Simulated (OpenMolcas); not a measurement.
**doublet CH3BO+: levels of theory compared**

We compute a comparison of 6 runs (UHF/STO-3G, UB3LYP/6-31G*, U-r2SCAN/def2-TZVP, UB3LYP/def2-TZVP, UBLYP/def2-TZVP, ROMP2/def2-TZVP) of doublet CH3BO+. 

Program for the calculation: OpenMolcas 26.06.

## Step 1: Starting point

The species is CH3BO+ (6 atoms), meant as a doublet with charge +1. SMILES of the parent species: `[BH3-]C#[O+]`. Geometry: relaxed at PBE0-D4/def2-TZVP. That shape belongs to the parent species and isn't relaxed for this state.

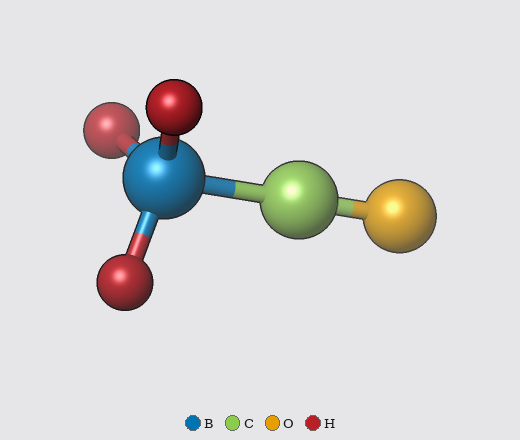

Viewed from a chosen angle; boron blue, carbon green, oxygen amber, hydrogen red.

## Step 2: A single-point energy at UHF/STO-3G (run 1)

test.input

```
* CH3BO Hartree-Fock
&GATEWAY
BASLIB=$CurrDir
COORD
6
angstrom
B       -0.275160       0.419730      -0.199910
C        0.494180      -0.755680       0.359250
O        1.068320      -1.631140       0.776320
H       -1.437140       0.121710      -0.050320
H        0.069540       0.485120      -1.356800
H        0.080260       1.360240       0.471460
BASIS=STO-3G
GROUP=NoSym
&SEWARD
&SCF
UHF
CHARGE=1
SPIN=2
THRESHOLDS=1e-10 1e-07 1e-07 1e-05
PRORBITALS=1 2
```

The basis set STO-3G is read from a file made from the Basis Set Exchange's data (not shown).

Launch:

```console
$ export MOLCAS_MEM=1860
$ pymolcas test.input > test.log
```

Output:

```text
--- Start Module: gateway ---
[...]
--- Stop Module: gateway /rc=_RC_ALL_IS_WELL_ ---
--- Start Module: seward ---
[...]
      Basis functions           18
--- Stop Module: seward /rc=_RC_ALL_IS_WELL_ ---
--- Start Module: scf ---
[...]
       Convergence after  39 Iterations
[...]
::    Total SCF energy                               -136.9481901379
[...]
      Total spin, S                                     0.5358577175
[...]
      Total electronic charge=   21.000000
      Total            charge=    1.000000
[...]
      Dipole Moment (debye):
      Origin of the operator (angstrom)=    0.4447   -0.6794    0.3232
                   X= -8.0440E-01               Y=  2.8776E+00               Z= -1.2450E-01           Total=  2.9905E+00
      Center of Charge (angstrom)
[...]
--- Stop Module: scf /rc=_RC_ALL_IS_WELL_ ---
[...]
```

Wall time 2 s (1 thread of Arm Neoverse V2, shared host); peak memory 0.37 GiB.

## Step 3: The energy at UB3LYP/6-31G(d) (spherical functions) (run 2)

run.input

```
>>> EXPORT MOLCAS_PRINT=2

&GATEWAY
 BASLIB
 $CurrDir
 COORD
 6
 angstrom
 B       -0.275160       0.419730      -0.199910
 C        0.494180      -0.755680       0.359250
 O        1.068320      -1.631140       0.776320
 H       -1.437140       0.121710      -0.050320
 H        0.069540       0.485120      -1.356800
 H        0.080260       1.360240       0.471460
 BASIS
 6-31Gs
 GROUP
 NoSym

&SEWARD
 GRIDINPUT
 Grid=UltraFine
 End of Grid

&SCF
 UHF
 CHARGE
 1
 SPIN
 2
 KSDFT
 B3LYP
 THRESHOLDS
 1e-10 1e-07 1e-07 1e-05
 PRORBITALS
 1
```

The basis set 6-31G* is read from a file made from the Basis Set Exchange's data (not shown).

Launch:

```console
$ export MOLCAS_MEM=1860
$ pymolcas run.input > run.log
```

Output:

```text
--- Start Module: gateway ---
[...]
--- Stop Module: gateway /rc=_RC_ALL_IS_WELL_ ---
--- Start Module: seward ---
[...]
      Basis functions           48
--- Stop Module: seward /rc=_RC_ALL_IS_WELL_ ---
--- Start Module: scf ---
[...]
       Convergence after  31 Iterations
[...]
::    Total KS-DFT energy                            -139.5216018701
[...]
      Total spin, S                                     0.5040185707
[...]
      Total electronic charge=   21.000000
      Total            charge=    1.000000
[...]
      Dipole Moment (debye):
      Origin of the operator (angstrom)=    0.4447   -0.6794    0.3232
                   X= -2.1961E+00               Y=  2.4125E+00               Z= -1.1443E+00           Total=  3.4572E+00
      Center of Charge (angstrom)
[...]
--- Stop Module: scf /rc=_RC_ALL_IS_WELL_ ---
[...]
```

Wall time 26 s (1 thread of Arm Neoverse V2, shared host); peak memory 0.38 GiB.

Runs 3 to 5 aren't shown in full; the table further down has their settings and results.

## Step 4: The energy at ROMP2/def2-TZVP (run 6)

coord.xyz

```xyz
6

B     -0.275160     0.419730    -0.199910
C      0.494180    -0.755680     0.359250
O      1.068320    -1.631140     0.776320
H     -1.437140     0.121710    -0.050320
H      0.069540     0.485120    -1.356800
H      0.080260     1.360240     0.471460
```

calc.inp

```
&GATEWAY
BASLIB=$CurrDir
COORD=coord.xyz
BASIS=def2-TZVP
GROUP=NoSym
&SEWARD
&SCF
UHF
CHARGE=1
SPIN=2
THRESHOLDS=1e-10 1e-07 1e-07 1e-05
PRORBITALS=1 2
&RASSCF
FILEORB=$Project.UnaOrb
SPIN=2
NACTEL=1 0 0
INACTIVE=10
RAS2=1
OUTORBITALS=Canonical
ORBLISTING=Nothing
&CASPT2
IPEA=0.0
FROZEN=3
```

The basis set def2-TZVP is read from a file made from the Basis Set Exchange's data (not shown).

Launch:

```console
$ export MOLCAS_MEM=1860
$ pymolcas calc.inp > calc.log
```

Output:

```text
--- Start Module: gateway ---
[...]
--- Stop Module: gateway /rc=_RC_ALL_IS_WELL_ ---
[...]
      Basis functions          111
[...]
       Convergence after  36 Iterations
[...]
::    Total SCF energy                               -138.7758839807
[...]
      Total spin, S                                     0.5133988487
[...]
--- Start Module: rasscf ---
[...]
      Number of active orbitals                  1
[...]
      Spin quantum number                      0.5
[...]
      Active orbitals                            1
[...]
      Number of CSFs                             1
[...]
      Number of root(s) required                 1
[...]
      Convergence after 13 iterations
[...]
      printout of CI-coefficients larger than  0.05 for root  1
      energy=    -138.771916
      conf/sym  1     Coeff  Weight
             1  u   1.00000 1.00000
      Natural orbitals and occupation numbers for root  1
      sym 1:   1.000000
      ************************************************************************************************************************
      *                                                    Final results                                                     *
[...]
::    RASSCF root number  1 Total energy:   -138.77191610
[...]
      Total electronic charge=   21.000000
      Total            charge=    1.000000
[...]
      Dipole Moment (debye):
      Origin of the operator (angstrom)=    0.4447   -0.6794    0.3232
                   X= -1.2874E+00               Y=  3.9900E+00               Z= -3.7068E-01           Total=  4.2089E+00
      Center of Charge (angstrom)
[...]
--- Stop Module: rasscf /rc=_RC_ALL_IS_WELL_ ---
[...]
--- Start Module: caspt2 ---
[...]
 ###    WARNING: User changed nr of frozen orbitals.                         ###
 ###############################################################################
[...]
      E2 (Variational):          -0.4713485903
      Total energy:            -139.2432646864
[...]
      Reference weight:           0.86693
[...]
::    CASPT2 Root  1     Total energy:   -139.24326469
[...]
--- Stop Module: caspt2 /rc=_RC_ALL_IS_WELL_ ---
[...]
```

Run time: 38 s. Hardware: 1 thread of Arm Neoverse V2, shared host; peak memory 0.66 GiB.

## Step 5: Overview of the runs

| run | level | integration grid | frozen core orbitals | energy (Eh) | HOMO energy (eV) | LUMO energy (eV) | ⟨S²⟩ | wall time |
| --- | --- | --- | --- | --- | --- | --- | --- | --- |
| 1 | UHF/STO-3G | – | – | -136.948190 | -19.44 | -9.38 | 0.823 | 2 s |
| 2 | UB3LYP/6-31G* (spherical functions) | UltraFine | – | -139.521602 | -16.87 | -15.07 | 0.758 | 26 s |
| 3 | U-r2SCAN/def2-TZVP | UltraFine | – | -139.498982 | -16.01 | -15.55 | 0.763 | 3.4 min |
| 4 | UB3LYP/def2-TZVP | UltraFine | – | -139.582968 | -16.88 | -15.06 | 0.759 | 92 s |
| 5 | UBLYP/def2-TZVP | UltraFine | – | -139.550410 | -15.72 | -15.65 | 0.756 | 99 s |
| 6 | ROMP2/def2-TZVP | – | 3 | -139.243265 | – | – | – | 38 s |

## Step 6: What came out

```
           quantity          value
run 6: total energy  -139.24326 Eh
```

Totals of different functionals can't be ranked against each other. In run 1 the basis is minimal, so the values are rough. All runs together took 7.7 min, the longest 3.4 min.
